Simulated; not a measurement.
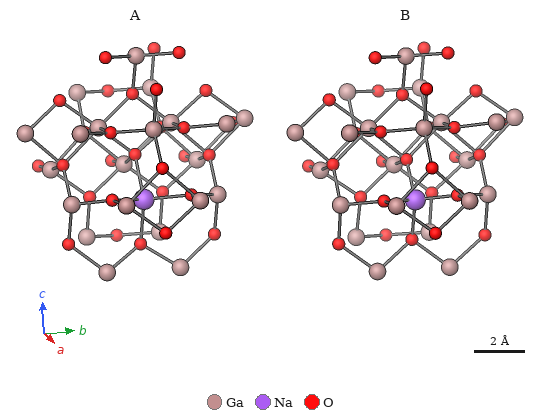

Two geometries of a defect cell of composition Ga$_{47}$NaO$_{72}$, drawn at one scale. One is the start of a relaxation, the other its converged end. The picture is a ball-and-stick view of the atoms within 5.0 Å of the atom that moves most (axes of the cell of the calculation (origin shifted)), seen slightly off an axis.

These are results of an electronic-structure code, DFT, PBEsol, PAW, plane waves, not measurements. (plane-wave cutoff 420 eV; k-point mesh 1 × 1 × 1; mesh shifted by (0.25, 0.25, 0.25); no spin polarisation; atoms relaxed in a fixed cell; force threshold 0.03 eV/Å; at most 80 steps)

Q: Which of the two is the end point?

A: Structure A is the relaxed one. The atoms of the start lie slightly off their symmetric places, so part of the fall in energy undoes that. After 4 geometry steps the energy has fallen by 2.813 eV per cell of the calculation. The largest force component goes from 3.6 to 0.029 eV/Å. The largest move is that of an O atom, 0.24 Å roughly along [−1 0 2]. Largest moves by element: O 0.24 Å, Na 0.13 Å, Ga 0.08 Å. The cell stays as it was. Near-neighbour distances that change, for instance: Na–O 1.809 → 2.087 Å, Na–O 1.874 → 2.088 Å, Na–O 1.875 → 2.049 Å, Na–O 1.903 → 2.060 Å. Among the angles between lasting bonds that change: Ga–O–Na 112.6° → 102.6°, Ga–O–Na 115.6° → 106.4°, O–Na–O 113.2° → 104.2°.

Cost: the PBEsol relaxation behind this (120 atoms in its input) took 8.4 s of wall time on one NVIDIA GB200 GPU, with 8 threads of Arm Neoverse V2. Launch command: `dft run in.yaml --threads 8 --pin off --max-ram 118750MiB --runs-dir r --events-out ev --progress --plain --backend cuda --devices 0, --max-vram 170GiB`. The host was shared, and the program was a development build.
